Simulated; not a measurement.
# Run report: PtTe2, single-point calculation

System: PtTe2 (slab, 6 atoms in the cell).
Method: DFT, PBE, dispersion d3bj, plane waves, PAW, PAW set soft_1.

The run did not end well. Figures and captions count atoms from 1; the log counts them from 0 in places.

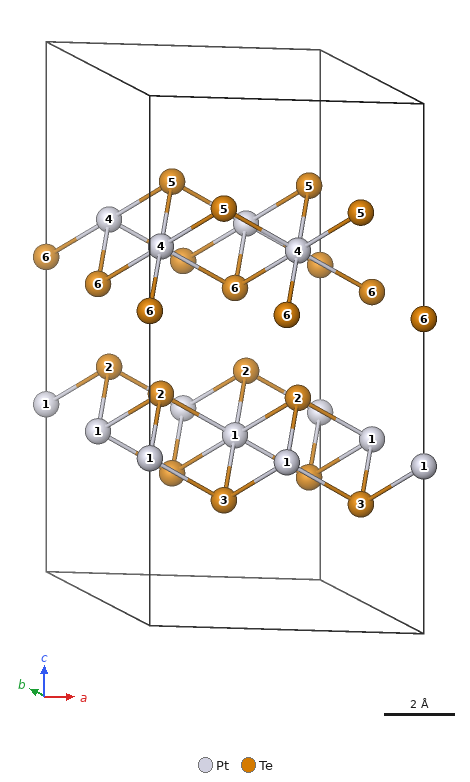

**Figure 1.** The structure (ball-and-stick view of the 2 × 2 repeat of the cell, with the vacuum cut short, seen slightly off an axis; atoms are numbered from 1 in the order of the input). An atom can appear more than once, as a periodic image.

Outcome

- outcome: stopped at the time limit
- hardware: 1 thread of Arm Neoverse V2, 24 GiB of memory available, shared host
- wall time: 53 s
- peak memory: 1 GiB

A setting was made wrong on purpose: a mesh that breaks the symmetry (`kpoints.mp_grid.grid`). The mesh lacks the symmetry of the lattice, so spurious forces and shear stress can appear. The run was cut off by its time limit, so the output is incomplete. Warnings of the run: the k-point mesh lowers the symmetry that the run can use.

Input file
```yaml
crystal:
  lattice:
    - [3.9737191314, 0.0, 0.0]
    - [-1.9868595657, 3.4413417153, 0.0]
    - [0.0, 0.0, 23.132510464]
  atoms:
    - { symbol: Pt, position: [0.0, 0.0, 0.2558506957] }
    - { symbol: Te, position: [0.3333333333, 0.6666666667, 0.3165613168] }
    - { symbol: Te, position: [0.6666666667, 0.3333333333, 0.1945314153] }
    - { symbol: Pt, position: [0.3333333333, 0.6666666667, 0.5037370867] }
    - { symbol: Te, position: [0.6666666667, 1.3333333333, 0.5650486849] }
    - { symbol: Te, position: [1.0, 1.0, 0.4430283683] }
basis:
  ecutwfc: 420
kpoints:
  mp_grid: { grid: [9, 8, 2] }
hamiltonian:
  xc: pbe
  pseudopotentials: { kind: paw, paw: { folder: soft_1 } }
  dispersion: d3bj
scf:
  occupations: { method: gaussian, width: 0.05 }
  max_iter: 80
output:
  forces: true
  eigenvalues: true
efield:
  axis: 3
  dipole_correction: true
  ramp_width: 0.04
```

Launch command:
```bash
dft run input.yaml --threads 1 --pin off --max-ram 3072MiB --backend cpu --events-out ev --progress --plain --runs-dir out
```

Output
```
Warning: crystal.symmetry: narrowed to the stabiliser of the k-point mesh — unitary ops 6 → 1; excluded 5 operations that carry a point of the 9×8×2 mesh (shift [0, 0, 0]) off the mesh (the run samples exactly the mesh kpoints.mp_grid names, as under crystal.symmetry.detect: false, and its converged state has the mesh's symmetry, not the crystal's; ε∞, the Born charges and the force constants of a linear response (`dielectric:` by the response, `phonons.method: dfpt`) are averaged over those of the crystal's operations that the state keeps within a tolerance, where `mesh_tensors`, `unaveraged_element` or `gamma_mean_max_change_ev_ang2` stands beside them; a row that `dielectric.field_direction` solves alone is averaged likewise, with nothing beside; a Γ-centred mesh of equal divisions is mapped onto itself by every operation and keeps the whole group, as does a half-shifted one under kpoints.further_shifts: images)
Engine: dft, aarch64-unknown-linux-gnu
Pseudopotentials: kind: paw
Pseudopotential: Pt, paw, valence charge 18, recommended cutoff 420 eV (normal), [file]
Pseudopotential: Te, paw, valence charge 16, recommended cutoff 420 eV (normal), [file]
Functional definition: PBE
  parameter kappa = 0.804
  parameter beta = 0.06672455060314922
  exchange = pbe_x(kappa = kappa, mu = beta*pi^2/3)
  correlation = pbe_c(beta = beta)
Crystal: 6 atoms, lattice volume = 316.335 Å³
Basis set: ecut = 420 eV, 6269 PW (Γ), exchange–correlation on 54×54×320 points (8 copies of the dense FFT grid, shifted against one another)
Bands: 60, of which v1, the nominal top of the filled ones, is band 50 counted from 1 (49 counted from 0)
Symmetry: 1 space group operations
k-points: 74 of 144 (time reversal used)
Non-local potential: Pt, projectors of the file, l = 0: 3, l = 1: 2, l = 2: 2, l = 3: 1
Non-local potential: Te, projectors of the file, l = 0: 2, l = 1: 2, l = 2: 2, l = 3: 1
PAW form: soft (Blöchl's): semilocal exchange-correlation on the pseudo side does not see the compensation charge
PAW one-centre angular grid: Pt, 590 points (default); XC on 64 Gauss nodes
PAW one-centre angular grid: Te, 590 points (default); XC on 64 Gauss nodes
Initial density: superposition of atomic densities (neutral atoms: chi_scale 0, normalization atom)
Initial wavefunctions: pseudopotential atomic-orbital guess
Functional: x = pbe(κ = 0.804, μ = 0.2195149727645171), c = pbe(β = 0.06672455060314922)
SCF iter   1: F=—  HF=-52975.123104 eV  |F-HF|=—  |Δ(HF+E_count)|=         —  Δρ=3.93e-2  dr2=4.51e0  ethr=3.10e-3  p=-0.000 e·Å  D=-4.00e-6 V/Å  ΔV_dip=0.00 eV  dr2_dipole=1.45e-8  V_vac-E_F(+/−)=4.43/4.43 eV  ⟨swp⟩=11.5  Hψ=20654  notcnv=0  defer=29
efield: sawtooth ramp at fractional position 0.8598 (placed from the atoms, in the widest stretch of the axis that holds none; the zero of the levels goes with the place), width 0.0400; the density the first Hamiltonian is built on has a dipole p = -0.000 e·Å; the dipole correction subtracts the counter field D = -4.00e-6 V/Å, which shifts the + side's vacuum level by +0.00 eV against the − side's; the planar-averaged density in the ramp window peaks in size at 5.5e-6 e/Å³
preconditioner: auto → LDOS  [metal: Δε(μ)=0.013 eV  Ē_g=8.461 eV  σ=0.050 eV  W_gap=0.15  n_scr=70 (ndim 8)  ℏωp=13.8 eV  f_vac=0.486  D(μ)=3.45/eV (n_scr^D=10)  β→1.0]
SCF iter   2: F=—  HF=-52974.681962 eV  |F-HF|=—  |Δ(HF+E_count)|=   4.41e-1  Δρ=2.07e-2  dr2=1.45e0  ethr=3.10e-3  p=-0.000 e·Å  D=-6.20e-5 V/Å  ΔV_dip=0.00 eV  dr2_dipole=1.06e-6  V_vac-E_F(+/−)=4.44/4.44 eV  ⟨swp⟩=3.0  Hψ=9330  notcnv=0  defer=352
SCF iter   3: F=—  HF=-52974.324193 eV  |F-HF|=—  |Δ(HF+E_count)|=   3.58e-1  Δρ=3.78e-3  dr2=8.33e-2  ethr=1.45e-3  p=-0.000 e·Å  D=-1.46e-5 V/Å  ΔV_dip=0.00 eV  dr2_dipole=6.72e-7  V_vac-E_F(+/−)=4.43/4.42 eV  ⟨swp⟩=3.0  Hψ=8524  notcnv=0  defer=347
```
